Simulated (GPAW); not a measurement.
# Work function of WGe2As4 monolayer at several levels

How far do functional and basis move the work function of WGe2As4 monolayer? Where a layer proves gapped, the work function hangs on where the smearing puts the Fermi level, and the band edges take its place.

Calculated with GPAW 26.7.0; GPAW, PAW setups; layer in a repeated cell with vacuum, relaxation of atoms and in-plane cell, in the first sound run; inputs show where later runs differ.

## Step 1: Set-up

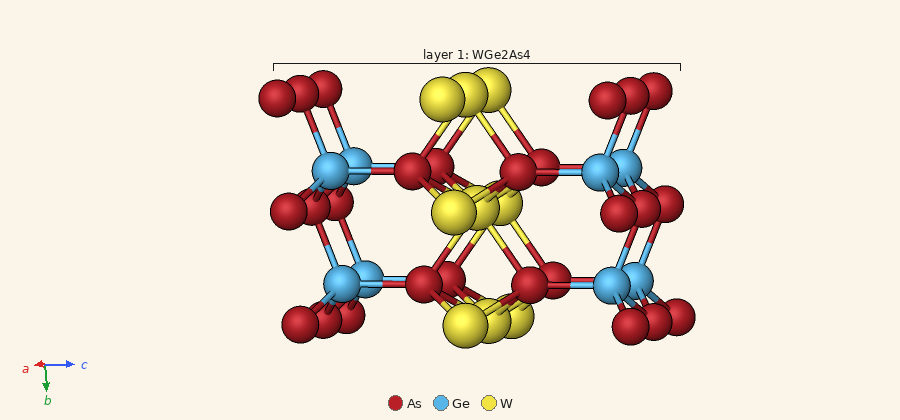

Start, viewed from the side, with the c axis across the page; arsenic red, germanium blue, tungsten yellow. 2×2×1 cells are drawn. Bonds to atoms that aren't drawn are left out. Some periodic images of atoms are drawn too.

The cell holds 7 atoms: 4 As, 2 Ge and 1 W. Cell: a = 3.730 Å, b = 3.730 Å, c = 27.378 Å, α = 90.0°, β = 90.0°, γ = 120.0°. Vacuum lies along c.

## Step 2: Relaxation

The atoms are relaxed first, since the surface dipole, and with it the work function, follows the positions of the outer layers.

run.py

```python
import json
import numpy as np
from ase import Atoms
from ase.filters import FrechetCellFilter
from ase.optimize import BFGS
from gpaw import GPAW, PW

slab = Atoms(
    ['As', 'Ge', 'As', 'W', 'As', 'Ge', 'As'],
    positions=[
        [0.00000, 0.00000, 9.00000],
        [-0.00000, 2.15352, 9.86300],
        [-0.00000, 2.15352, 12.18300],
        [0.00000, 0.00000, 13.68924],
        [-0.00000, 2.15352, 15.19547],
        [-0.00000, 2.15352, 17.51547],
        [0.00000, 0.00000, 18.37847]],
    cell=[[3.73, 0.0, 0.0], [-1.865, 3.23027, 0.0], [0.0, 0.0, 27.3785]],
    pbc=[True, True, True])

slab.calc = GPAW(mode=PW(600), xc='PBE', kpts={'size': (9, 9, 1), 'gamma': True},
                 occupations={'name': 'fermi-dirac', 'width': 0.05}, nbands='200%',
                 convergence={'density': 1e-05}, maxiter=200,
                 symmetry={'tolerance': 1e-3}, txt='slab.txt')
result = {}
# The in-plane cell is free; stress needs a cell that repeats along all three vectors
path = []
opt = BFGS(FrechetCellFilter(slab, mask=[1, 1, 0, 0, 0, 1]), maxstep=0.2)
opt.attach(lambda: path.append((slab.get_potential_energy(), slab.positions.tolist(), slab.get_forces().tolist())))
result['relaxed'] = bool(opt.run(fmax=0.02, steps=45))
result['path'] = path
result['cell'] = slab.cell.tolist()
print('in-plane lattice', slab.cell.cellpar().round(4)[[0, 1, 5]])
energy = slab.get_potential_energy()
fermi = slab.calc.get_fermi_level()
v = slab.calc.get_electrostatic_potential().mean((0, 1)) - fermi
n = slab.calc.get_pseudo_density().mean((0, 1))
L = slab.cell[2, 2]
z = np.arange(len(v)) * L / len(v)
low, high = slab.positions[:, 2].min(), slab.positions[:, 2].max()
below, above = np.interp([low - 6.8, high + 6.8], z, v)
slopes = [np.interp(x, z, np.gradient(v, z)) for x in (low - 6.8, high + 6.8)]
eps = np.array([[slab.calc.get_eigenvalues(k, s) for k in range(len(slab.calc.get_ibz_k_points()))]
                for s in range(slab.calc.get_number_of_spins())]) - fermi
top, bottom = eps[eps < 0].max(), eps[eps > 0].min()
dipole = slab.get_dipole_moment()[2]
print(f'energy {energy:.4f} eV, Fermi level {fermi:.4f} eV, dipole {dipole:.5f} e A')
print(f'potential 6.8 A off the faces, from the Fermi level: lower {below:.4f} eV, upper {above:.4f} eV')
print(f'slope of the potential there: lower {slopes[0]:.5f}, upper {slopes[1]:.5f} eV/A')
print(f'nearest levels on the mesh: {top:.4f} and {bottom:.4f} eV')
print('magnetic moment', round(slab.get_magnetic_moment(), 3))
result.update(energy=energy, fermi=fermi, dipole=dipole, below=below, above=above, slopes=slopes, edges=[top, bottom],
              z=z.tolist(), v=v.tolist(), n=n.tolist(), positions=slab.positions.tolist(),
              forces=slab.get_forces(apply_constraint=False).tolist(), moments=slab.get_magnetic_moments().tolist())
json.dump(result, open('result.json', 'w'))
```

The run is started by

```
$ OMP_NUM_THREADS=1 OPENBLAS_NUM_THREADS=1 python run.py
```

Log:

```text
Step          Energy          fmax
BFGS:    0      -37.916858        2.967054
BFGS:    1      -38.327607        2.427704
BFGS:    2      -38.899181        0.648674
BFGS:    3      -38.921417        0.459880
BFGS:    4      -38.954738        0.560599
BFGS:    5      -39.022530        0.592535
BFGS:    6      -39.080398        0.445196
BFGS:    7      -39.107258        0.313222
BFGS:    8      -39.114457        0.233044
BFGS:    9      -39.117574        0.196885
BFGS:   10      -39.120126        0.147808
BFGS:   11      -39.123051        0.188553
BFGS:   12      -39.125840        0.168222
BFGS:   13      -39.127578        0.092803
BFGS:   14      -39.128132        0.036257
BFGS:   15      -39.128218        0.006967
in-plane lattice [  3.6856   3.6856 120.    ]
energy -39.1281 eV, Fermi level 0.7744 eV, dipole 0.00092 e A
potential 6.8 A off the faces, from the Fermi level: lower 4.6103 eV, upper 4.6116 eV
slope of the potential there: lower -0.00051, upper -0.00024 eV/A
nearest levels on the mesh: -0.2977 and 0.2768 eV
magnetic moment 0.0
```

The job ended after 53 min (1 thread of Arm Neoverse V1, shared host; peak memory 0.81 GiB).

This step gave:

```yaml
dipole_along_the_normal: 9.24e-4 e·Å
levels_nearest_the_fermi_level_on_the_mesh: -0.2977, 0.2768 eV from the Fermi level
```

The electrostatic potential energy of an electron (without an applied field's), less the Fermi level, planar mean oscillates, so the rows of the table below give means over windows of 1.8 Å about each position, cut where the curve ends. Its maxima inside the range that stand out by 2 % of the span (Å: eV): 9.2: -8.97, 11.0: 1.91, 12.8: -6.66, 14.5: -6.66, 16.3: 1.92, 18.2: -8.97. Its minima: 8.6: -14.0, 9.8: -13.6, 12.2: -12.9, 13.7: -17.4, 15.1: -12.9, 17.6: -13.6, 18.7: -14.0.

Electrostatic potential energy of an electron (without an applied field's), less the Fermi level, planar mean against z; means over each step:

| z (Å) | electrostatic potential energy of an electron (without an applied field's), less the Fermi level, planar mean (eV) |
| --- | --- |
| 0.90 | 4.61 |
| 2.70 | 4.61 |
| 4.50 | 4.61 |
| 6.30 | 4.43 |
| 8.10 | -5.29 |
| 9.90 | -7.60 |
| 11.70 | -4.79 |
| 13.50 | -11.5 |
| 15.30 | -6.69 |
| 17.10 | -5.25 |
| 18.90 | -7.89 |
| 20.70 | 4.09 |
| 22.50 | 4.61 |
| 24.30 | 4.61 |
| 26.10 | 4.61 |

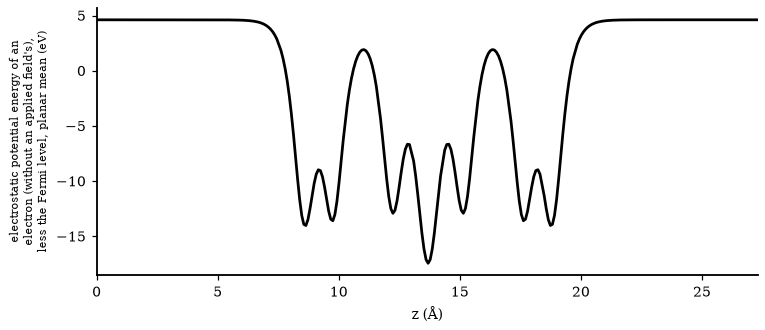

Electrostatic potential energy of an electron (without an applied field's), less the Fermi level, planar mean, plotted against z.

The pseudo valence density, planar mean oscillates, so the rows of the table below give means over windows of 2 Å about each position, cut where the curve ends. Its maxima inside the range that stand out by 2 % of the span (Å: e/Å³): 8.2: 0.247, 9.2: 0.415, 10.3: 0.219, 11.8: 0.245, 13.7: 1.15, 15.6: 0.245, 17.1: 0.219, 18.1: 0.415, 19.2: 0.247. Its minima: 8.6: 0.171, 9.8: 0.0607, 11.0: 0.112, 12.1: 0.174, 15.2: 0.174, 16.4: 0.112, 17.6: 0.0607, 18.8: 0.171.

Pseudo valence density, planar mean against z; means over each step:

| z (Å) | pseudo valence density, planar mean (e/Å³) |
| --- | --- |
| 4 | 1.6e-5 |
| 6 | 0.00401 |
| 8 | 0.172 |
| 10 | 0.206 |
| 12 | 0.242 |
| 14 | 0.651 |
| 16 | 0.172 |
| 18 | 0.240 |
| 20 | 0.0975 |
| 22 | 7.1e-4 |
| 24 | 2.9e-6 |

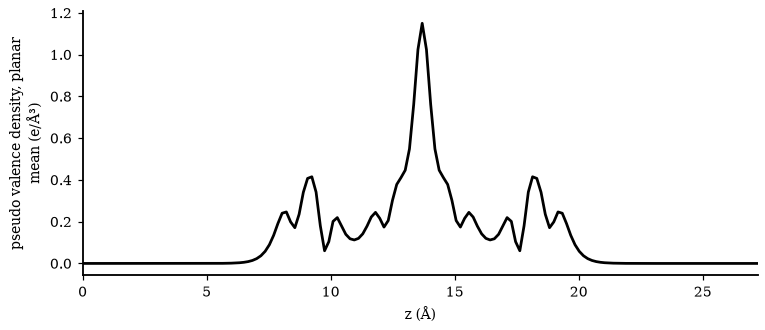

Pseudo valence density, planar mean against z.

The relaxation lowered the energy of the cell by 1.21 eV (energies extrapolated to zero smearing; the optimiser's log prints free energies). The largest force left on a free atom is 0.0070 eV/Å.

## Step 3: The slab's potential

With the geometry fixed, the planar mean of the potential gives the vacuum level on each side.

This step: GPAW, PAW setups; slab in vacuum (GPAW 26.7.0).

The cell differs from the one that the last finished run ended in (c 27.378 → 28.231 Å).

Edit run.py of step 2 so:

```diff
@@ -3,4 +3,2 @@
 from ase import Atoms
-from ase.filters import FrechetCellFilter
-from ase.optimize import BFGS
 from gpaw import GPAW, PW
@@ -10,25 +8,18 @@
     positions=[
-        [0.00000, 0.00000, 9.00000],
-        [-0.00000, 2.15352, 9.86300],
-        [-0.00000, 2.15352, 12.18300],
-        [0.00000, 0.00000, 13.68924],
-        [-0.00000, 2.15352, 15.19547],
-        [-0.00000, 2.15352, 17.51547],
-        [0.00000, 0.00000, 18.37847]],
-    cell=[[3.73, 0.0, 0.0], [-1.865, 3.23027, 0.0], [0.0, 0.0, 27.3785]],
-    pbc=[True, True, True])
+        [-0.00000, 0.00000, 9.00000],
+        [-0.00000, 2.12788, 10.18517],
+        [-0.00000, 2.12788, 12.65129],
+        [-0.00000, 0.00000, 14.11543],
+        [-0.00000, 2.12788, 15.57956],
+        [-0.00000, 2.12788, 18.04568],
+        [0.00000, -0.00000, 19.23085]],
+    cell=[[3.68559, -0.0, 0.0], [-1.8428, 3.19181, 0.0], [0.0, 0.0, 28.2308]],
+    pbc=[True, True, False])
 
-slab.calc = GPAW(mode=PW(600), xc='PBE', kpts={'size': (9, 9, 1), 'gamma': True},
+slab.calc = GPAW(mode=PW(400), xc='PBE', kpts={'size': (9, 9, 1), 'gamma': True},
                  occupations={'name': 'fermi-dirac', 'width': 0.05}, nbands='200%',
                  convergence={'density': 1e-05}, maxiter=200,
+                 poissonsolver={'dipolelayer': 'xy'},
                  symmetry={'tolerance': 1e-3}, txt='slab.txt')
 result = {}
-# The in-plane cell is free; stress needs a cell that repeats along all three vectors
-path = []
-opt = BFGS(FrechetCellFilter(slab, mask=[1, 1, 0, 0, 0, 1]), maxstep=0.2)
-opt.attach(lambda: path.append((slab.get_potential_energy(), slab.positions.tolist(), slab.get_forces().tolist())))
-result['relaxed'] = bool(opt.run(fmax=0.02, steps=45))
-result['path'] = path
-result['cell'] = slab.cell.tolist()
-print('in-plane lattice', slab.cell.cellpar().round(4)[[0, 1, 5]])
 energy = slab.get_potential_energy()
```

Log:

```text
energy -39.1070 eV, Fermi level 0.6120 eV, dipole 0.00286 e A
potential 6.8 A off the faces, from the Fermi level: lower 4.6202 eV, upper 4.6016 eV
slope of the potential there: lower -0.00018, upper 0.00018 eV/A
nearest levels on the mesh: -0.2976 and 0.2767 eV
magnetic moment 0.0
```

It took 93 s on 1 thread; peak memory 0.27 GiB.

Numbers from this step:

```yaml
dipole_along_the_normal: 0.002862 e·Å
levels_nearest_the_fermi_level_on_the_mesh: -0.2976, 0.2767 eV from the Fermi level
upper_work_function: 4.602 eV
lower_work_function: 4.620 eV
upper_ionisation_energy: 4.899 eV
```

The electrostatic potential energy of an electron (without an applied field's), less the Fermi level, planar mean oscillates, so the rows of the table below give means over windows of 1.78 Å about each position, cut where the curve ends. Its maxima inside the range that stand out by 2 % of the span (Å: eV): 9.6: -8.94, 11.4: 1.90, 13.3: -6.62, 15.0: -6.63, 16.8: 1.89, 18.6: -8.95. Its minima: 9.0: -14.0, 10.1: -13.6, 12.7: -12.9, 14.1: -17.4, 15.6: -12.9, 18.1: -13.6, 19.2: -14.0.

The electrostatic potential energy of an electron (without an applied field's), less the Fermi level, planar mean by z; means over each step:

| z (Å) | electrostatic potential energy of an electron (without an applied field's), less the Fermi level, planar mean (eV) |
| --- | --- |
| 0.89 | 4.62 |
| 2.67 | 4.62 |
| 4.45 | 4.62 |
| 6.23 | 4.58 |
| 8.01 | -0.405 |
| 9.79 | -11.1 |
| 11.57 | -1.47 |
| 13.35 | -11.4 |
| 15.13 | -10.2 |
| 16.91 | -1.38 |
| 18.69 | -11.6 |
| 20.47 | 1.70 |
| 22.25 | 4.58 |
| 24.03 | 4.60 |
| 25.81 | 4.60 |
| 27.59 | 4.60 |

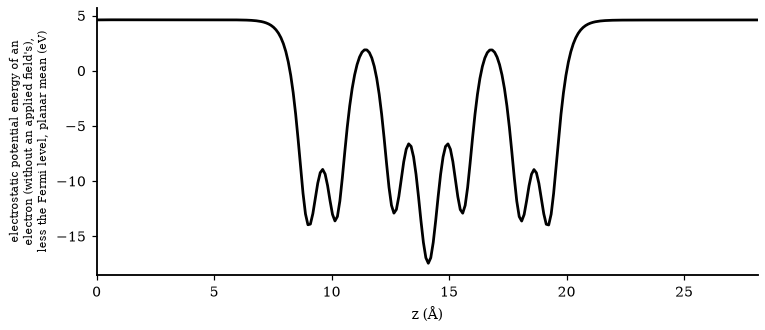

Electrostatic potential energy of an electron (without an applied field's), less the Fermi level, planar mean against z.

The pseudo valence density, planar mean oscillates, so the rows of the table below give means over windows of 1.05 Å about each position, cut where the curve ends. Its maxima inside the range that stand out by 2 % of the span (Å: e/Å³): 8.6: 0.252, 9.6: 0.419, 10.7: 0.222, 12.1: 0.236, 14.2: 1.10, 16.1: 0.236, 17.6: 0.222, 18.6: 0.419, 19.7: 0.252. Its minima: 9.0: 0.172, 10.2: 0.0596, 11.3: 0.114, 12.5: 0.178, 15.7: 0.178, 16.9: 0.114, 18.0: 0.0596, 19.2: 0.172.

The pseudo valence density, planar mean by z; means over each step:

| z (Å) | pseudo valence density, planar mean (e/Å³) |
| --- | --- |
| 4.73 | 1.8e-5 |
| 5.78 | 3.2e-4 |
| 6.83 | 0.00602 |
| 7.88 | 0.0920 |
| 8.93 | 0.245 |
| 9.98 | 0.243 |
| 11.03 | 0.154 |
| 12.08 | 0.191 |
| 13.13 | 0.371 |
| 14.18 | 0.859 |
| 15.23 | 0.328 |
| 16.28 | 0.182 |
| 17.33 | 0.157 |
| 18.38 | 0.266 |
| 19.43 | 0.228 |
| 20.48 | 0.0717 |
| 21.53 | 0.00437 |
| 22.58 | 2.3e-4 |
| 23.63 | 1.3e-5 |

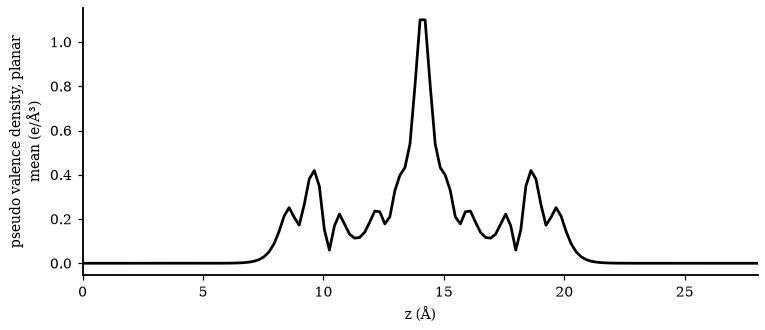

Pseudo valence density, planar mean, plotted against z.

The layer is gapped, so the Fermi level lies somewhere inside the gap, set by smearing and numerics, and these work functions are no property of the material; the band edges below the vacuum level are. The potential is flat to 1.8e-4 eV/Å where it is read, so the vacuum is wide enough.

## Step 4: Self-consistent run: xc = "revPBE"

The same geometry under revPBE, to see how far the functional moves the levels against the vacuum.

Edit run.py of step 3 so:

```diff
@@ -18,3 +18,3 @@
 
-slab.calc = GPAW(mode=PW(400), xc='PBE', kpts={'size': (9, 9, 1), 'gamma': True},
+slab.calc = GPAW(mode=PW(400), xc='revPBE', kpts={'size': (9, 9, 1), 'gamma': True},
                  occupations={'name': 'fermi-dirac', 'width': 0.05}, nbands='200%',
```

Log:

```text
energy -36.9528 eV, Fermi level 0.7045 eV, dipole 0.00286 e A
potential 6.8 A off the faces, from the Fermi level: lower 4.5211 eV, upper 4.5025 eV
slope of the potential there: lower -0.00018, upper 0.00018 eV/A
nearest levels on the mesh: -0.3009 and 0.2773 eV
magnetic moment 0.0
```

It took 89 s on 1 thread; peak memory 0.27 GiB.

This step gave:

```
dipole along the normal                    : 0.002855 e·Å
levels nearest the Fermi level on the mesh : -0.3009, 0.2773 eV from the Fermi level
upper work function                        : 4.502 eV
lower work function                        : 4.521 eV
upper ionisation energy                    : 4.803 eV
```

The electrostatic potential energy of an electron (without an applied field's), less the Fermi level, planar mean oscillates, so the rows of the table below give means over windows of 1.78 Å about each position, cut where the curve ends. Its maxima inside the range that stand out by 2 % of the span (Å: eV): 9.6: -9.03, 11.4: 1.80, 13.3: -6.70, 15.0: -6.70, 16.8: 1.79, 18.6: -9.04. Its minima: 9.0: -14.0, 10.1: -13.7, 12.7: -13.0, 14.1: -17.5, 15.6: -13.0, 18.1: -13.7, 19.2: -14.1.

Table of electrostatic potential energy of an electron (without an applied field's), less the Fermi level, planar mean by z; means over each step:

| z (Å) | electrostatic potential energy of an electron (without an applied field's), less the Fermi level, planar mean (eV) |
| --- | --- |
| 0.89 | 4.52 |
| 2.67 | 4.52 |
| 4.45 | 4.52 |
| 6.23 | 4.48 |
| 8.01 | -0.490 |
| 9.79 | -11.2 |
| 11.57 | -1.57 |
| 13.35 | -11.5 |
| 15.13 | -10.3 |
| 16.91 | -1.48 |
| 18.69 | -11.6 |
| 20.47 | 1.61 |
| 22.25 | 4.48 |
| 24.03 | 4.50 |
| 25.81 | 4.50 |
| 27.59 | 4.50 |

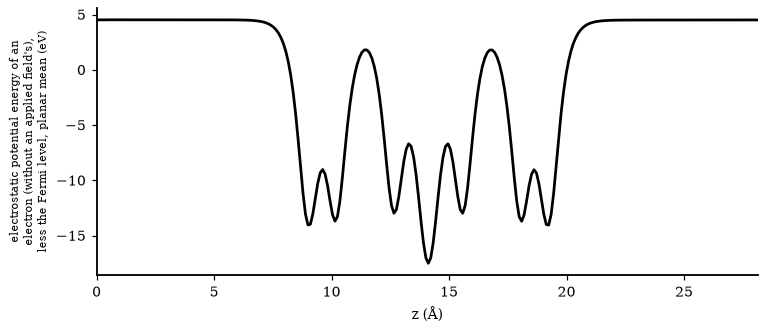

Electrostatic potential energy of an electron (without an applied field's), less the Fermi level, planar mean against z.

The pseudo valence density, planar mean oscillates, so the rows of the table below give means over windows of 1.05 Å about each position, cut where the curve ends. Its maxima inside the range that stand out by 2 % of the span (Å: e/Å³): 8.6: 0.251, 9.6: 0.419, 10.7: 0.222, 12.1: 0.235, 14.2: 1.10, 16.1: 0.235, 17.6: 0.222, 18.6: 0.419, 19.7: 0.251. Its minima: 9.0: 0.173, 10.2: 0.0603, 11.3: 0.114, 12.5: 0.178, 15.7: 0.178, 16.9: 0.114, 18.0: 0.0604, 19.2: 0.173.

The pseudo valence density, planar mean by z; means over each step:

| z (Å) | pseudo valence density, planar mean (e/Å³) |
| --- | --- |
| 4.73 | 1.9e-5 |
| 5.78 | 3.2e-4 |
| 6.83 | 0.00593 |
| 7.88 | 0.0921 |
| 8.93 | 0.245 |
| 9.98 | 0.243 |
| 11.03 | 0.154 |
| 12.08 | 0.191 |
| 13.13 | 0.371 |
| 14.18 | 0.859 |
| 15.23 | 0.328 |
| 16.28 | 0.182 |
| 17.33 | 0.157 |
| 18.38 | 0.266 |
| 19.43 | 0.228 |
| 20.48 | 0.0718 |
| 21.53 | 0.00430 |
| 22.58 | 2.4e-4 |
| 23.63 | 1.4e-5 |

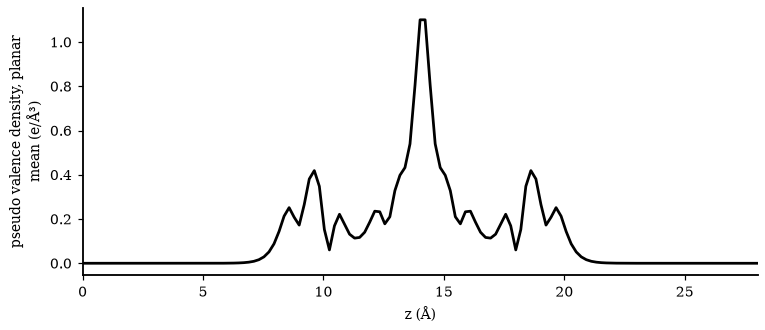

Pseudo valence density, planar mean against z.

Force by atom:

| atom | x (eV/Å) | y (eV/Å) | z (eV/Å) | size |
| --- | --- | --- | --- | --- |
| As1 | 0.000 | 0.000 | -0.113 | 0.113 |
| Ge2 | 0.000 | 0.000 | 0.016 | 0.016 |
| As3 | 0.000 | 0.000 | -0.045 | 0.045 |
| W4 | 0.000 | 0.000 | 0.000 | 0.000 |
| As5 | 0.000 | 0.000 | 0.045 | 0.045 |
| Ge6 | 0.000 | 0.000 | -0.016 | 0.016 |
| As7 | 0.000 | 0.000 | 0.113 | 0.113 |

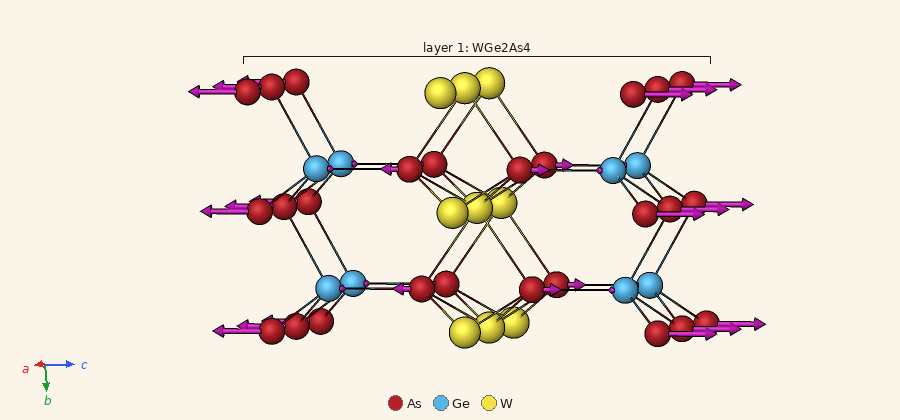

Force as arrows, the longest 0.113 eV/Å. Bonds to atoms that aren't drawn are left out. 2×2×1 cells are drawn. Some periodic images of atoms are drawn too.

The highest filled level lies 0.301 eV under the Fermi level, so the ionisation energy from the upper face is 4.502 + 0.301 = 4.803 eV, against 4.899 eV in the base run.

[end of part 1 of 2]

[Logs are printed without paths, hosts, clocks, repeated set-up lines and the standing remarks that a program may print on its own settings, such as how far it seeks lower states.]

[Hosts, paths, dates, database ids (printed as entryN), source tags and the programs' standing remarks are cut or masked in the printed files.]
